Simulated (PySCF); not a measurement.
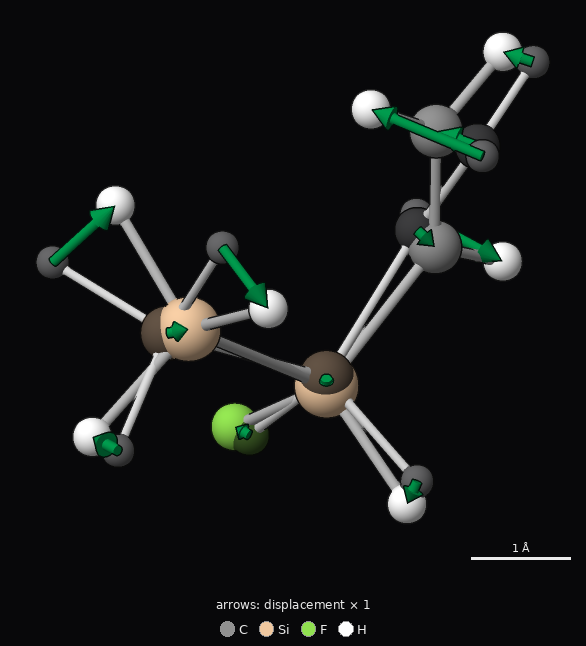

This is a relaxation of C$_{2}$H$_{7}$FSi$_{2}$. The starting structure is drawn faded, the final one solid; green arrows show the displacements, at their true length. The two geometries are superimposed by the best rigid fit.

A ball-and-stick model, seen from a free direction.

The start comes from GFN2-xTB. Its atoms were then displaced at random by about 0.01 Å.

These are results of PBE0-D3(BJ)/def2-SVP geometry optimisation, gas phase (PySCF), not measurements. 

**Which element moves most?**

Hydrogen: up to 1.28 Å, against 0.46 Å for carbon.

**Describe the change and its energy.**

The atom that moves furthest after the best rigid fit is an H atom (1.28 Å). By element the largest moves are H 1.28 Å, C 0.46 Å, Si 0.24 Å, F 0.18 Å. Some distances before and after: H–Si 1.436 → 1.495 Å, C–C 1.300 → 1.339 Å, C–H 1.064 → 1.099 Å, H–Si 1.461 → 1.494 Å. Among the angles between lasting bonds that change: Si–Si–H 116.8° → 111.3°, C–Si–F 105.1° → 109.1°, F–Si–H 102.3° → 106.0°. Among other motions, groups turn about C–Si by about 50°, Si–Si by about 20°. The energy falls by 5.49 kcal/mol in 12 geometry steps.

Time and hardware: the PBE0-D3(BJ)/def2-SVP geometry optimisation behind this (12 atoms in its input) needed 64 s of wall time on one thread of Arm Neoverse V1, with a peak memory of 0.46 GiB. The host was shared, so the time is rough.
